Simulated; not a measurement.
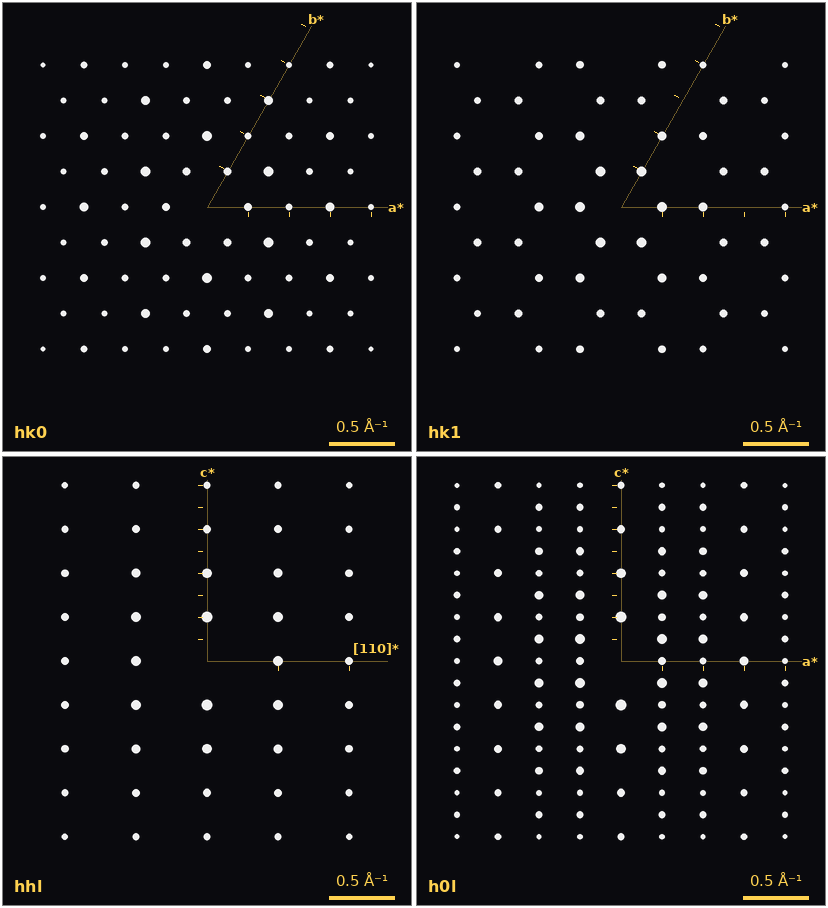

Four undistorted layers of reciprocal space, calculated for a single crystal (X-rays, kinematic |F|², B = 0.5 Å²). Tick marks count the reciprocal lattice steps of the conventional cell along each axis.

> What cell do the layers give?

a* = 0.316, b* = 0.316, c* = 0.169 Å⁻¹, γ* = 60°; the cell is hexagonal with a = 3.66 Å, c = 5.91 Å (hexagonal axes).

> List the systematic absences.

Reflections are present only under these conditions. hkl: no condition; hk0: no condition; h0l: no condition; hhl: l = 2n; 00l: l = 2n. The lattice is primitive (P). Further gaps, such as 0 3 1, 3 0 1, 3 0 3, come from atoms on special positions, not from the group's general conditions.

> Which space groups fit?

The intensities have Laue symmetry 6/mmm (the hk0 layer shows 6mm, hk1 shows 6mm). With these conditions the candidates are P6_3mc (No. 186), P-62c (No. 190), P6_3/mmc (No. 194). Diffraction geometry alone does not choose among them; the structure has P6_3/mmc. The compound is Tm. Structure: the end point of a relaxation at fixed volume with DFT r2SCAN, scalar-relativistic, plane waves, PAW.

A run of the r2SCAN fixed-volume relaxation behind this (2 atoms in its input) took 2.5 min of wall time on 2 threads (processor not recorded). The program was a development build.
